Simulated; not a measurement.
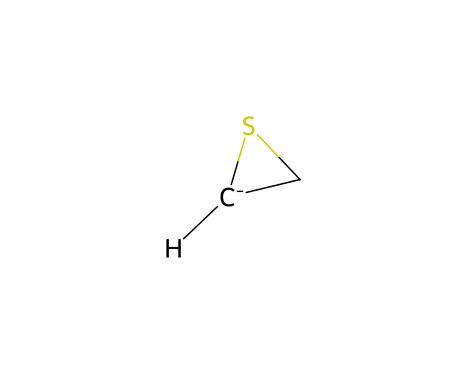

Structural formula above. The species has charge −1 and is a spin singlet. Computed geometry: PBE0-D4/def2-TZVPD optimisation. No frequency run is at hand to confirm it as a minimum.

What does the molecule look like in three dimensions?

The species is C₂H₃S⁻. As SMILES it reads `[CH-]1CS1`. Independent rings (smallest set): 1 of 3 members. Among its groups: thioether. The point group is C1. Coordination, clear cases only: 1 C trigonal pyramidal.

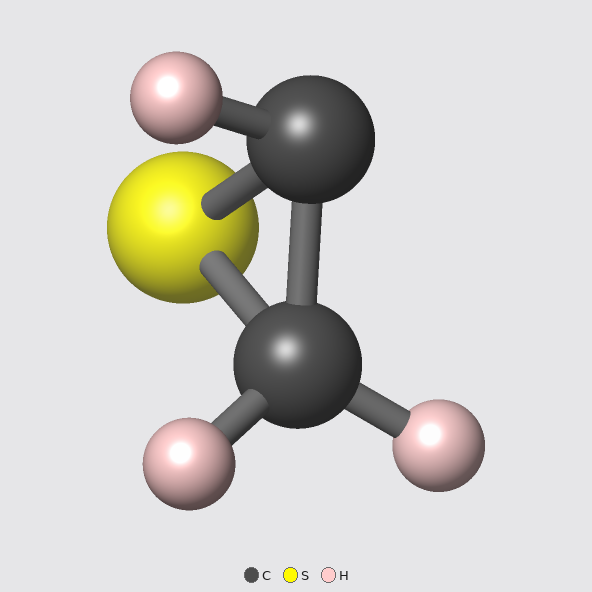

A run of the PBE0-D4/def2-TZVPD relaxation behind this (6 atoms in its input) took 19 s on 2 threads of Intel Xeon Platinum 8375C. The host was shared, and the program was a development build.
